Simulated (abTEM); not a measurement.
# RbMnF₃ along [110]: contrast against defocus

RbMnF₃ in the cubic space group Pm3̄m, a = 4.287 Å. Simulated picture (abTEM, multislice) for a parallel beam of 200 keV electrons through 12 Å of crystal, with a spherical aberration of 10 µm and a 35 mrad aperture. Underfocus counts as positive. On the right, the intensity at the marked columns in five pictures at separate settings of the focus.

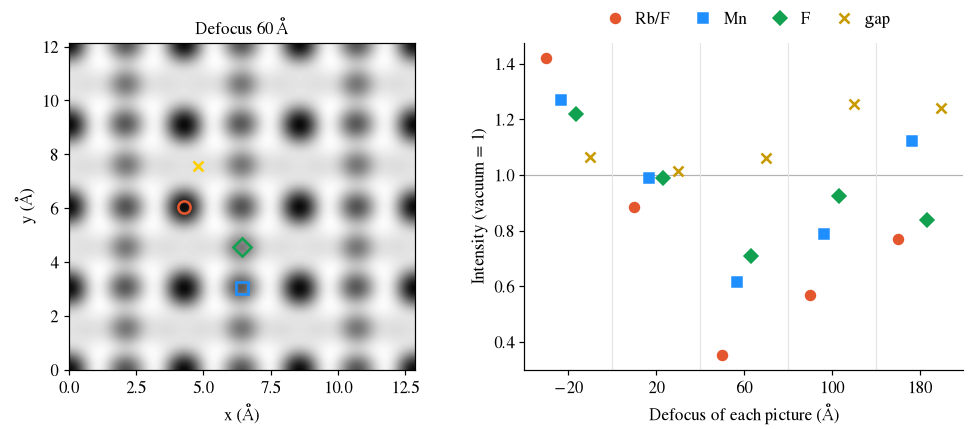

The Rb/F column is dark at a defocus of 60 Å (0.35 of the vacuum level) and bright at −20 Å (1.42). Whether atoms look dark or bright is a matter of focus, which is why such pictures are read beside a simulation. In the picture shown, the darkest of these places is the Rb/F column (0.35) and the brightest the gap (1.06).

Run time: 4.9 s on 1 thread of Intel Xeon at 2.60GHz (Ice Lake), shared host (abTEM, HRTEM image, RbMnF3).
